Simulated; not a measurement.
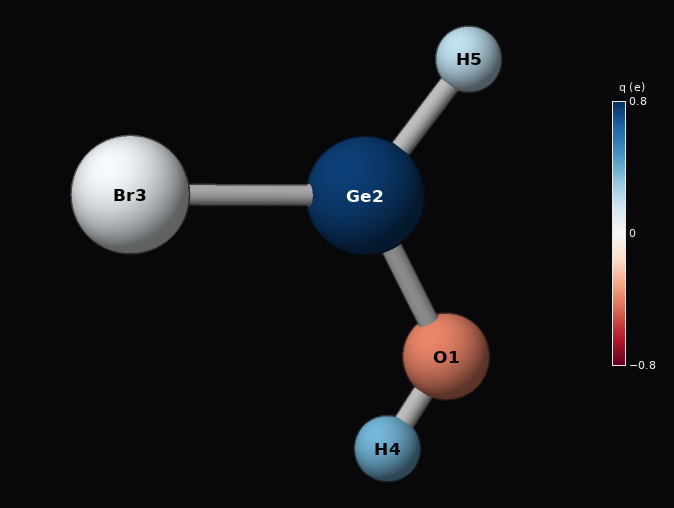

Atoms are coloured by their Mulliken charges. State: charge +1, singlet. The geometry was computed by an optimisation with PBE0-D4/def2-TZVP. No frequency run is at hand to confirm it as a minimum. Properties computed with RKS PBE0-D4/def2-TZVP.

Which atom carries the highest charge (most positive or least negative)?

Ge2 (0.76 e).

And the lowest?

O1 (−0.41 e).

List the Mulliken charges.

```json
{"atom": "O1", "value (e)": "−0.41"}
{"atom": "Ge2", "value (e)": "0.76"}
{"atom": "Br3", "value (e)": "0.05"}
{"atom": "H4", "value (e)": "0.38"}
{"atom": "H5", "value (e)": "0.22"}
```

Mulliken values depend strongly on the basis set and can even reverse the polarity of a bond.

Time and hardware: the PBE0-D4/def2-TZVP relaxation behind this (5 atoms in its input) took 33 s on 2 threads of Arm Neoverse V2. The host was shared, and the program was a development build.
